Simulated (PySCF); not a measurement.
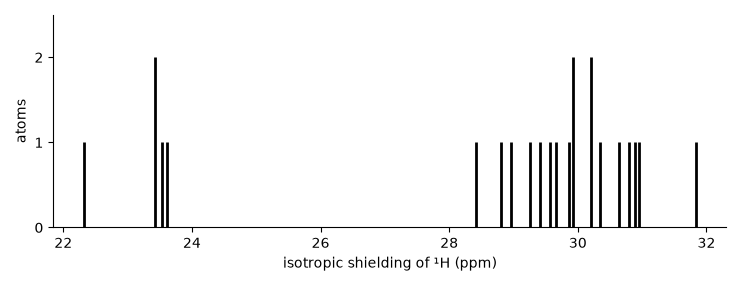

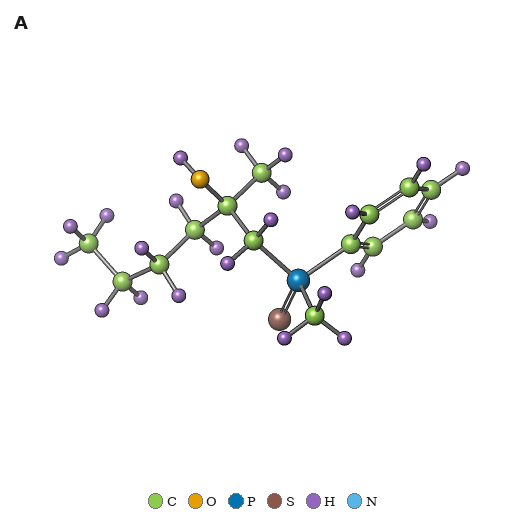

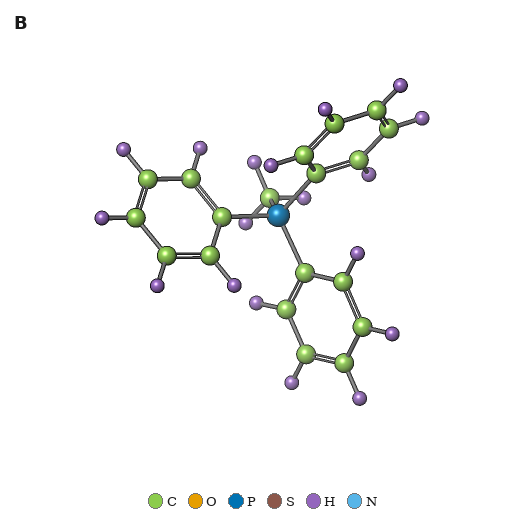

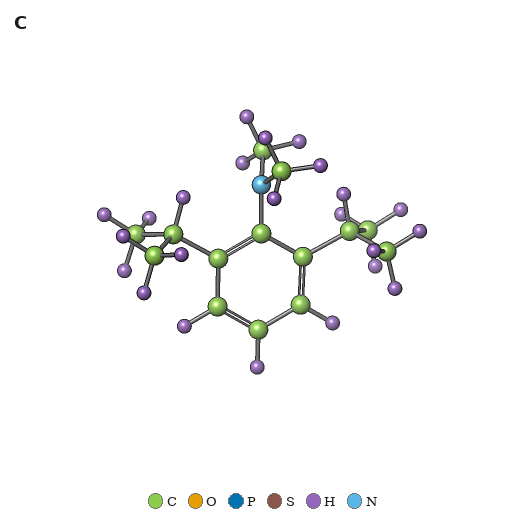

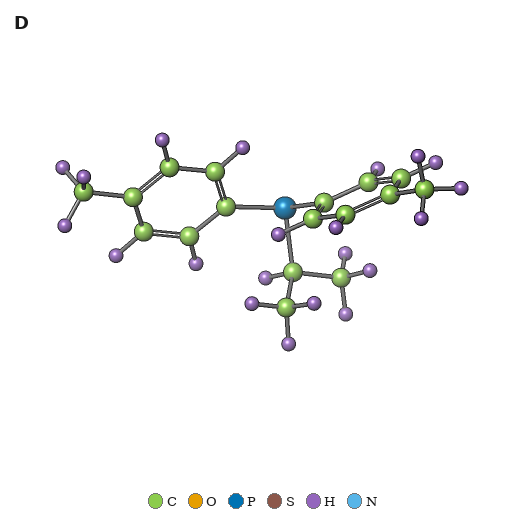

The sticks are computed shieldings of one of the molecules, for one fixed geometry (PBE0-D3(BJ)/def2-SVP) with near-equal lines merged to their mean. Low shielding means a high chemical shift. Method: GIAO PBE0/pcSseg-2 NMR shielding, non-relativistic, gas phase (PySCF 2.14.0).

Which molecule gives this pattern?

Answer. A, `CCCC[C@@](C)(O)C[P@@](C)(=S)c1ccccc1`. Its 23 H atoms give lines at 22.32, 23.43 (2 atoms), 23.54, 23.61, 28.42, 28.81, 28.97, 29.25, 29.42, 29.56, 29.66, 29.86, 29.92 (2 atoms), 30.20 (2 atoms), 30.35, 30.63, 30.79, 30.89, 30.95, 31.83 ppm.

Timing: 4 timed runs behind this (PBE0/pcSseg-2 NMR shielding; inputs of 38 to 40 atoms) took 1.8 to 3.7 min of wall time each, on 2 to 4 threads of Arm Neoverse N1 or Arm Neoverse V1. The hosts were shared with other jobs.
